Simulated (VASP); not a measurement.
# zigzag Ti chain, bond 2.395 A: fixed spin moments, part 3 of 5

What does it cost to change the moment of zigzag Ti chain, bond 2.395 A?

VASP 6.6.1, plane waves and PAW; the level of theory is named at each step.

Still holding for the runs below: A U on the itinerant d states of such a compound is hard to justify; it moves the bands at the Fermi level and favours large moments.

So far. Step 3 (Fixed spin moment, fixed moment 0): Energy at zero smearing: -1.96243 eV.

## Step 4: Fixed spin moment, fixed moment 1.25

This step: PBE, DFT+U (Ti d 5 eV), spin-polarised, total moment fixed; plane waves and PAW (Ti) (VASP 6.6.1).

Contents of INCAR:

```
SYSTEM = Ti
PREC = Normal
ENCUT = 350
EDIFF = 1E-06
NELM = 150
ISMEAR = 1
SIGMA = 0.1
LREAL = .FALSE.
ALGO = Normal
GGA = PE
NBANDS = 11
ISPIN = 2
MAGMOM = 0.62 0.62
LDAU = .TRUE.
LDAUTYPE = 2
LDAUL = 2
LDAUU = 5
LDAUJ = 0
LDAUPRINT = 1
LASPH = .TRUE.
LMAXMIX = 4
LORBIT = 11
LWAVE = .FALSE.
LCHARG = .FALSE.
KPAR = 2
AMIX = 0.2
BMIX = 1E-04
AMIX_MAG = 0.8
BMIX_MAG = 1E-04
NUPDOWN = 1.25
```

Contents of POSCAR:

```
Ti
1.0
   12.0000000000      0.0000000000      0.0000000000
    0.0000000000     12.0000000000      0.0000000000
    0.0000000000      0.0000000000      2.8740000000
Ti
2
Direct
    0.4201666667      0.5000000000      0.0000000000
    0.5798333333      0.5000000000      0.5000000000
```

Contents of KPOINTS:

```
Automatic mesh
0
Gamma
1 1 21
0 0 0
```

PAW data sets: Ti (PBE family, release 64).

On the command line:

```bash
$ mpirun -np 2 vasp_std
```

The log of the run:

```text
[... set-up lines as in an earlier step ...]
 entering main loop
       N       E                     dE             d eps       ncg     rms          rms(c)
DAV:   1     0.241219150570E+02    0.24122E+02   -0.14769E+03   484   0.299E+02
DAV:   2    -0.132397092508E+01   -0.25446E+02   -0.21668E+02   663   0.614E+01
DAV:   3    -0.345069051913E+01   -0.21267E+01   -0.20623E+01   699   0.204E+01
DAV:   4    -0.351054582369E+01   -0.59855E-01   -0.59447E-01   720   0.364E+00
DAV:   5    -0.351110782513E+01   -0.56200E-03   -0.56136E-03   733   0.285E-01    0.107E+01
DAV:   6    -0.245295927440E+01    0.10581E+01   -0.10339E+00   532   0.709E+00    0.679E+00
DAV:   7    -0.180083204685E+01    0.65213E+00   -0.35808E+00   576   0.119E+01    0.175E+00
DAV:   8    -0.184280291259E+01   -0.41971E-01   -0.19609E-01   689   0.164E+00    0.156E+00
DAV:   9    -0.197630813520E+01   -0.13351E+00   -0.74090E-01   659   0.254E+00    0.131E+00
DAV:  10    -0.213582068629E+01   -0.15951E+00   -0.60374E-01   675   0.244E+00    0.102E+00
DAV:  11    -0.228672410135E+01   -0.15090E+00   -0.41899E-01   637   0.226E+00    0.733E-01
DAV:  12    -0.237441728226E+01   -0.87693E-01   -0.45251E-01   633   0.272E+00    0.495E-01
DAV:  13    -0.239064588333E+01   -0.16229E-01   -0.39657E-02   598   0.961E-01    0.403E-01
DAV:  14    -0.240439938969E+01   -0.13754E-01   -0.26508E-02   676   0.571E-01    0.277E-01
DAV:  15    -0.241306670998E+01   -0.86673E-02   -0.16584E-02   691   0.520E-01    0.187E-01
DAV:  16    -0.241807092265E+01   -0.50042E-02   -0.14534E-02   681   0.437E-01    0.133E-01
DAV:  17    -0.242022194711E+01   -0.21510E-02   -0.74789E-03   717   0.339E-01    0.119E-01
DAV:  18    -0.242047160963E+01   -0.24966E-03   -0.18387E-04   557   0.859E-02    0.120E-01
DAV:  19    -0.241990365564E+01    0.56795E-03   -0.29675E-04   684   0.824E-02    0.121E-01
DAV:  20    -0.241944521283E+01    0.45844E-03   -0.43724E-04   684   0.909E-02    0.121E-01
DAV:  21    -0.241679337286E+01    0.26518E-02   -0.10036E-02   696   0.391E-01    0.136E-01
DAV:  22    -0.241504889231E+01    0.17445E-02   -0.17329E-03   681   0.170E-01    0.187E-01
DAV:  23    -0.241971230114E+01   -0.46634E-02   -0.19043E-02   682   0.558E-01    0.117E-01
DAV:  24    -0.242210484807E+01   -0.23925E-02   -0.66445E-03   689   0.349E-01    0.118E-01
DAV:  25    -0.242373729706E+01   -0.16324E-02   -0.29397E-03   680   0.217E-01    0.963E-02
DAV:  26    -0.242347879004E+01    0.25851E-03   -0.12019E-04   569   0.686E-02    0.104E-01
DAV:  27    -0.242356150994E+01   -0.82720E-04   -0.62728E-06   635   0.115E-02    0.103E-01
DAV:  28    -0.242475647207E+01   -0.11950E-02   -0.29959E-03   664   0.211E-01    0.470E-02
DAV:  29    -0.242531377188E+01   -0.55730E-03   -0.38787E-03   689   0.236E-01    0.315E-02
DAV:  30    -0.242550838182E+01   -0.19461E-03   -0.41614E-04   684   0.803E-02    0.451E-02
[...]
DAV:  46    -0.242547806436E+01   -0.16879E-03   -0.28465E-04   687   0.657E-02    0.446E-02
DAV:  47    -0.242573294140E+01   -0.25488E-03   -0.33756E-04   689   0.724E-02    0.632E-02
DAV:  48    -0.242589894294E+01   -0.16600E-03   -0.95891E-05   677   0.389E-02    0.749E-02
DAV:  49    -0.242592832104E+01   -0.29378E-04   -0.53043E-06   556   0.123E-02    0.774E-02
DAV:  50    -0.242592243953E+01    0.58815E-05   -0.37967E-07   344   0.481E-03    0.769E-02
DAV:  51    -0.242582277077E+01    0.99669E-04   -0.28400E-05   655   0.225E-02    0.701E-02
DAV:  52    -0.242554370681E+01    0.27906E-03   -0.33290E-04   689   0.751E-02    0.494E-02
DAV:  53    -0.242538732740E+01    0.15638E-03   -0.19081E-04   657   0.554E-02    0.386E-02
DAV:  54    -0.242526422127E+01    0.12311E-03   -0.20382E-04   692   0.562E-02    0.310E-02
DAV:  55    -0.242520482890E+01    0.59392E-04   -0.76217E-05   660   0.346E-02    0.291E-02
DAV:  56    -0.242523841308E+01   -0.33584E-04   -0.18198E-05   625   0.214E-02    0.298E-02
DAV:  57    -0.242523862566E+01   -0.21258E-06   -0.45280E-07   303   0.398E-03
   1 F= -.24252386E+01 E0= -.24245687E+01  d E =-.200993E-02  mag=     1.2500
```

Elapsed: 1.8 min, on 2 MPI ranks of AMD EPYC 7R43, shared host; peak memory 0.49 GiB.

Parts of OUTCAR (step 4):

```text
 Found     11 irreducible k-points:

   NELECT =       8.0000    total number of electrons

atom =   1  type =  1  l = 2

 onsite density matrix

spin component  1

  0.1103  0.0000  0.0000  0.0000  0.0000
  0.0000  0.5488  0.0000  0.0000  0.0000
  0.0000  0.0000  0.1080  0.0000 -0.0534
  0.0000  0.0000  0.0000  0.6933  0.0000
  0.0000  0.0000 -0.0534  0.0000  0.0594

spin component  2

  0.1996  0.0000  0.0000  0.0000  0.0000
  0.0000  0.0654  0.0000  0.0000  0.0000
  0.0000  0.0000  0.3147  0.0000 -0.1819
  0.0000  0.0000  0.0000  0.0743  0.0000
  0.0000  0.0000 -0.1819  0.0000  0.1243

 occupancies and eigenvectors

  o =  0.0142  v =  0.0000  0.0000  0.0000  0.0000  0.0000  0.0000  0.0000 -0.5178  0.0000 -0.8555      0.0000  0.0000  0.0000  0.0000  0.0000  0.0000  0.0000  0.0000  0.0000  0.0000
  o =  0.0250  v =  0.0000  0.0000 -0.5414  0.0000 -0.8407  0.0000  0.0000  0.0000  0.0000  0.0000      0.0000  0.0000  0.0000  0.0000  0.0000  0.0000  0.0000  0.0000  0.0000  0.0000
  o =  0.0654  v =  0.0000  0.0000  0.0000  0.0000  0.0000  0.0000  1.0000  0.0000  0.0000  0.0000      0.0000  0.0000  0.0000  0.0000  0.0000  0.0000  0.0000  0.0000  0.0000  0.0000
  o =  0.0743  v =  0.0000  0.0000  0.0000  0.0000  0.0000  0.0000  0.0000  0.0000  1.0000  0.0000      0.0000  0.0000  0.0000  0.0000  0.0000  0.0000  0.0000  0.0000  0.0000  0.0000
  o =  0.1103  v =  1.0000  0.0000  0.0000  0.0000  0.0000  0.0000  0.0000  0.0000  0.0000  0.0000      0.0000  0.0000  0.0000  0.0000  0.0000  0.0000  0.0000  0.0000  0.0000  0.0000
  o =  0.1423  v =  0.0000  0.0000 -0.8407  0.0000  0.5414  0.0000  0.0000  0.0000  0.0000  0.0000      0.0000  0.0000  0.0000  0.0000  0.0000  0.0000  0.0000  0.0000  0.0000  0.0000
  o =  0.1996  v =  0.0000  0.0000  0.0000  0.0000  0.0000  1.0000  0.0000  0.0000  0.0000  0.0000      0.0000  0.0000  0.0000  0.0000  0.0000  0.0000  0.0000  0.0000  0.0000  0.0000
  o =  0.4249  v =  0.0000  0.0000  0.0000  0.0000  0.0000  0.0000  0.0000 -0.8555  0.0000  0.5178      0.0000  0.0000  0.0000  0.0000  0.0000  0.0000  0.0000  0.0000  0.0000  0.0000
  o =  0.5488  v =  0.0000  1.0000  0.0000  0.0000  0.0000  0.0000  0.0000  0.0000  0.0000  0.0000      0.0000  0.0000  0.0000  0.0000  0.0000  0.0000  0.0000  0.0000  0.0000  0.0000
  o =  0.6933  v =  0.0000  0.0000  0.0000  1.0000  0.0000  0.0000  0.0000  0.0000  0.0000  0.0000      0.0000  0.0000  0.0000  0.0000  0.0000  0.0000  0.0000  0.0000  0.0000  0.0000

atom =   2  type =  1  l = 2

 onsite density matrix

spin component  1

spin component  2

 occupancies and eigenvectors

  o =  0.0142  v =  0.0000  0.0000  0.0000  0.0000  0.0000  0.0000  0.0000 -0.5178  0.0000 -0.8555      0.0000  0.0000  0.0000  0.0000  0.0000  0.0000  0.0000  0.0000  0.0000  0.0000
  o =  0.0250  v =  0.0000  0.0000 -0.5414 -0.0000 -0.8407  0.0000  0.0000  0.0000  0.0000  0.0000      0.0000  0.0000  0.0000  0.0000  0.0000  0.0000  0.0000  0.0000  0.0000  0.0000
  o =  0.0654  v =  0.0000  0.0000  0.0000  0.0000  0.0000  0.0000  1.0000  0.0000  0.0000  0.0000      0.0000  0.0000  0.0000  0.0000  0.0000  0.0000  0.0000  0.0000  0.0000  0.0000
  o =  0.0743  v =  0.0000  0.0000  0.0000  0.0000  0.0000  0.0000  0.0000  0.0000  1.0000  0.0000      0.0000  0.0000  0.0000  0.0000  0.0000  0.0000  0.0000  0.0000  0.0000  0.0000
  o =  0.1103  v =  1.0000  0.0000  0.0000  0.0000  0.0000  0.0000  0.0000  0.0000  0.0000  0.0000      0.0000  0.0000  0.0000  0.0000  0.0000  0.0000  0.0000  0.0000  0.0000  0.0000
  o =  0.1423  v =  0.0000  0.0000 -0.8407  0.0000  0.5414  0.0000  0.0000  0.0000  0.0000  0.0000      0.0000  0.0000  0.0000  0.0000  0.0000  0.0000  0.0000  0.0000  0.0000  0.0000
  o =  0.1996  v =  0.0000  0.0000  0.0000  0.0000  0.0000  1.0000  0.0000  0.0000  0.0000  0.0000      0.0000  0.0000  0.0000  0.0000  0.0000  0.0000  0.0000  0.0000  0.0000  0.0000
  o =  0.4249  v =  0.0000  0.0000  0.0000  0.0000  0.0000  0.0000  0.0000 -0.8555  0.0000  0.5178      0.0000  0.0000  0.0000  0.0000  0.0000  0.0000  0.0000  0.0000  0.0000  0.0000
  o =  0.5488  v =  0.0000  1.0000  0.0000  0.0000  0.0000  0.0000  0.0000  0.0000  0.0000  0.0000      0.0000  0.0000  0.0000  0.0000  0.0000  0.0000  0.0000  0.0000  0.0000  0.0000
  o =  0.6933  v =  0.0000  0.0000  0.0000  1.0000 -0.0000  0.0000  0.0000  0.0000  0.0000  0.0000      0.0000  0.0000  0.0000  0.0000  0.0000  0.0000  0.0000  0.0000  0.0000  0.0000

 E-fermi :  -2.6726

 spin component 1
 k-point     1 :       0.0000    0.0000    0.0000
  band No.  band energies     occupation
      1      -6.3736      1.00000
      2      -4.8399      1.00000
      3      -4.4666      1.00000
      4      -3.1940      0.79138
      5      -2.8003     -0.00000
      6      -2.4264     -0.00000
      7      -2.1972     -0.00000
      8      -1.8305     -0.00000
      9      -1.8040     -0.00000
    ...

 k-point     2 :       0.0000    0.0000    0.0476
  band No.  band energies     occupation
      1      -6.3214      1.00000
      2      -4.8933      1.00000
      3      -4.3966      1.00000
      4      -3.2523      1.01967
      5      -2.8847     -0.00041
      6      -2.3686     -0.00000
      7      -2.1733     -0.00000
      8      -1.8831     -0.00000
      9      -1.6646     -0.00000
    ...

 k-point     3 :       0.0000    0.0000    0.0952
  band No.  band energies     occupation
      1      -6.1669      1.00000
      2      -5.0140      1.00000
      3      -4.2169      1.00000
      4      -3.4060      1.00120
      5      -3.0919      0.05886
      6      -2.2048     -0.00000
      7      -2.1267     -0.00000
      8      -1.8977     -0.00000
      9      -1.8691     -0.00000
    ...

 k-point     4 :       0.0000    0.0000    0.1429
  band No.  band energies     occupation
      1      -5.9160      1.00000
      2      -5.1596      1.00000
      3      -3.9508      1.00000
      4      -3.6148      1.00000
      5      -3.3545      1.00862
      6      -2.3992     -0.00000
      7      -1.9566     -0.00000
      8      -1.9285     -0.00000
      9      -1.7943     -0.00000
     10      -1.1419      0.00000
    ...

  Total        6.1805989      0.0387674      4.9331212      0.0000000      0.0000000      0.0000000
  in kB       23.9272005      0.1500816     19.0977900      0.0000000      0.0000000      0.0000000
  external PRESSURE =      14.3916907 kB  Pullay stress =       0.0000000 kB

 POSITION                                       TOTAL-FORCE (eV/Angst)
 -----------------------------------------------------------------------------------
      5.04200      6.00000      0.00000        -3.175326      0.000000      0.000000
      6.95800      6.00000      1.43700         3.175326      0.000000      0.000000
 -----------------------------------------------------------------------------------
    total drift:                                0.000000     -0.000000      0.000000

  FREE ENERGIE OF THE ION-ELECTRON SYSTEM (eV)
  ---------------------------------------------------
  free  energy   TOTEN  =        -2.4252386257 eV

  energy  without entropy=       -2.4232286999  energy(sigma->0) =       -2.42456865

 total charge
# of ion       s       p       d       tot
------------------------------------------
    1        0.595   0.424   2.280   3.299
    2        0.595   0.424   2.280   3.299
--------------------------------------------------
tot          1.190   0.847   4.559   6.597

 magnetization (x)
# of ion       s       p       d       tot
------------------------------------------
    1       -0.011  -0.026   0.739   0.702
    2       -0.011  -0.026   0.739   0.702
--------------------------------------------------
tot         -0.023  -0.053   1.479   1.403

[... 9 parts as in an earlier step ...]

[... 9 further parts left out ...]
```

Numbers from this step:

- electronic cycles: 57
- free energy (TOTEN): -2.425 eV
- energy at zero smearing: -2.425 eV
- moment of the cell, from the last line of the log: 1.25 μB

Spin moment in the PAW sphere by atom:

```
atom  spin moment in the PAW sphere (μB)
 Ti1                               0.702
 Ti2                               0.702
```

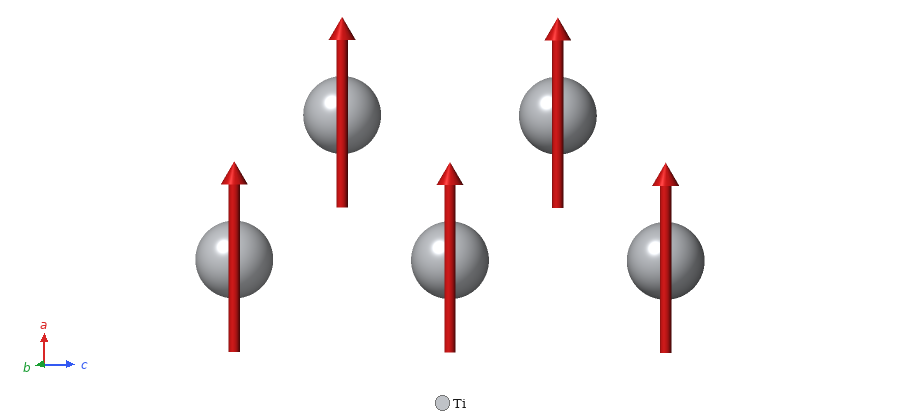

Spin moment in the PAW sphere as arrows, the longest 0.702 μB. Up and down stand for the sign. Arrows give size and sign along the axis of quantisation, drawn up and down the page. 1×1×2 cells are drawn. Some periodic images of atoms are drawn too.

Force by atom:

```
atom  x (eV/Å)  y (eV/Å)  z (eV/Å)  size
 Ti1     -3.18      0.00      0.00  3.18
 Ti2      3.18      0.00      0.00  3.18
```

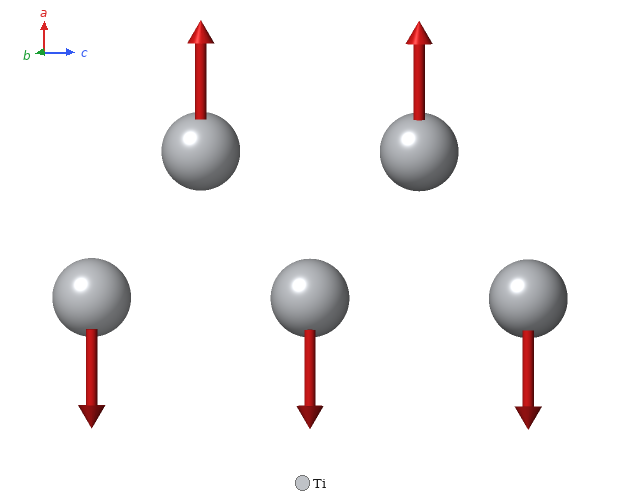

Force as arrows, the longest 3.18 eV/Å. 1×1×2 cells are drawn. Some periodic images of atoms are drawn too.

Energy at zero smearing: -2.42457 eV.

[end of part 3 of 5]

[Lines on the potential files, build, host, timing and source positions are cut from VASP's logs without a mark.]

[Logs are printed without paths, hosts, clocks, repeated set-up lines and the standing remarks that a program may print on its own settings, such as how far it seeks lower states.]

[Hosts, paths, dates, database ids (printed as entryN), source tags and the programs' standing remarks are cut or masked in the printed files.]

[Runs that stopped without an error message from VASP are left out.]

[In band tables of VASP the shares of atoms and orbitals are scaled to a sum of 1 inside the atoms' spheres.]
